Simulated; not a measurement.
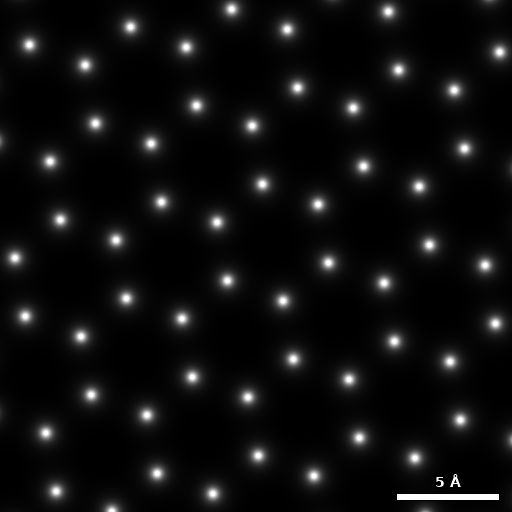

Projected-potential map of CmSb. Computed as the sum of neutral-atom potentials (tabulated electron scattering factors, B = 0.5 Å²) projected along the beam and smoothed by 0.25 Å; brighter is more positive.

Question: What two-dimensional lattice does the image show, and how large is its cell?

Answer: The pattern repeats on a hexagonal net with a repeat of 5.1 Å.

Question: Which plane group does this projection have?

Answer: p6mm: sixfold points with mirror lines through them.

Question: How many columns does the smallest repeating cell hold, and how many levels of brightness?

Answer: 2 columns in the primitive cell of 22.7 Å², all of one brightness.

The crystal is CmSb (P6_3/mmc, No. 194) seen along [001]. Atomic positions: the end point of a relaxation at fixed volume with the program, DFT PBEsol, scalar-relativistic, plane waves, PAW; the starting structure was generated, so it need not be a known form of this composition.

The PBEsol fixed-volume relaxation behind this (4 atoms in its input) took 54 s on 4 threads (processor not recorded). The program was a development build.
